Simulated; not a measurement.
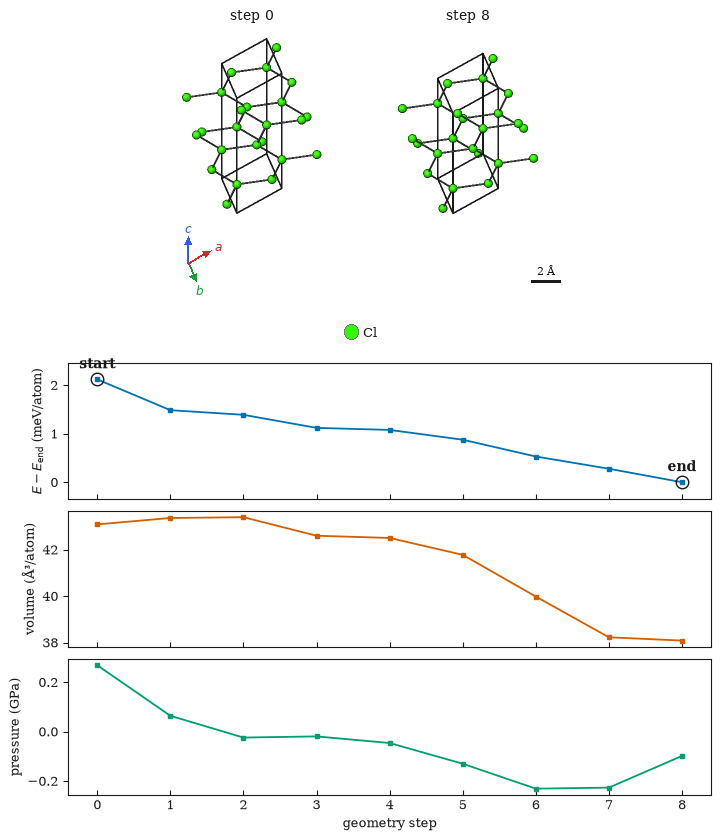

First and last geometry of a relaxation of crystalline Cl (built on the graphite_194 type), with the history of the run. A ball-and-stick model of the cell of the calculation, seen from a free direction.

Case: graphite type (P6_3/mmc, No. 194).

These are results of an electronic-structure code, DFT PBE, scalar-relativistic, plane waves, PAW, not measurements. Set-up: plane-wave cutoff 420 eV; k-point mesh 12 × 12 × 6; occupations gaussian; smearing width 0.1 eV; no spin polarisation; cell and atoms relaxed; force threshold 0.01 eV/Å; at most 80 steps.

> Read the history and describe the run.

The run was cut off at its time limit before the relaxation converged, so the last structure is only a point on the way. No atom moves by more than 0.005 Å relative to the cell. The volume changes by −11.6 %, with a = b 4.465 → 4.499 Å (+0.8 %), c 9.982 → 8.690 Å (−12.9 %). Near-neighbour distances that change, for instance: Cl–Cl 2.578 → 2.598 Å. The space group stays P6_3/mmc (No. 194). Over 8 geometry steps the energy falls by 2.1 meV per atom. All forces vanish by symmetry, so only the cell relaxes. The pressure goes from 0.27 to −0.10 GPa. The run took roughly 4 core-minutes on a shared host.
